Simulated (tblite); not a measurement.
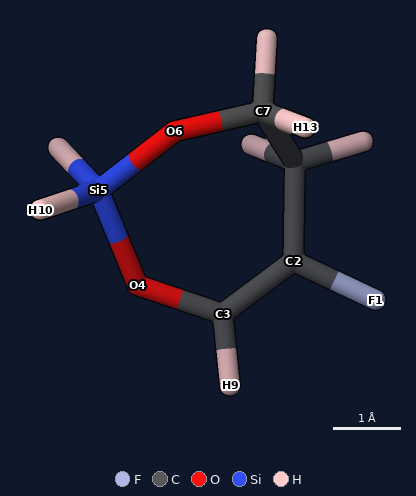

The structure as given in the input (stick view, seen at a tilt; atoms are numbered from 1 in the order of the input). Bond lengths as drawn: C–C 1.33 to 1.53 Å, C–F 1.36 Å, C–H 1.08 to 1.10 Å, C–O 1.34 to 1.40 Å, H–Si 1.45 to 1.46 Å and O–Si 1.62 to 1.65 Å.

# Run report: C$_{4}$H$_{7}$FO$_{2}$Si, relaxed scan

- system: C$_{4}$H$_{7}$FO$_{2}$Si, SMILES FC1=CO[SiH2]OCC1
- method: GFN2-xTB relaxed scan under a harmonic restraint, gas phase (tblite 0.8.0)

What the program printed:
```
point  coordinate     E/eV
  0     29.600     -729.67016
  1     14.900     -729.66089
  2      0.000     -729.65691
  3    -14.800     -729.66123
  4    -29.600     -729.66653
  5    -44.200     -729.66276
```

The run was set up as follows.

Input:
```
{"job": {"xc": "GFN2-xTB", "basis": "xTB", "coordinate": [["t", [3, 4, 5, 6], 1.0]], "kind": "drive"}, "charge": 0, "multiplicity": 1}
F     -1.788648     1.527213     1.442640
C     -0.940326     0.989596     0.523712
C     -0.010147     1.780645     0.003515
O      0.892429     1.392675    -0.914167
Si     1.587193    -0.090422    -1.073091
O      1.140150    -1.108988     0.100369
C     -0.108725    -1.381857     0.671280
C     -1.216135    -0.445009     0.189773
H      0.065391     2.821081     0.293258
H      3.002609     0.038085    -0.789144
H      1.208743    -0.515516    -2.417558
H     -0.374126    -2.418712     0.428897
H      0.007305    -1.297575     1.758293
H     -1.310611    -0.548866    -0.894901
H     -2.159515    -0.734362     0.655213
```

The first line tells a small driver script what to run in tblite; the rest is the geometry in Å.

Run as:
```bash
OMP_NUM_THREADS=1 python <driver script> task.json out
```

Key numbers:

```csv
quantity,value
outcome,converged
hardware,"1 CPU thread, shared host"
wall time,1.1 s
peak memory,0.18 GiB
```

Hardware used: one thread of Intel Xeon Platinum 8488C. The machine was shared with other jobs.
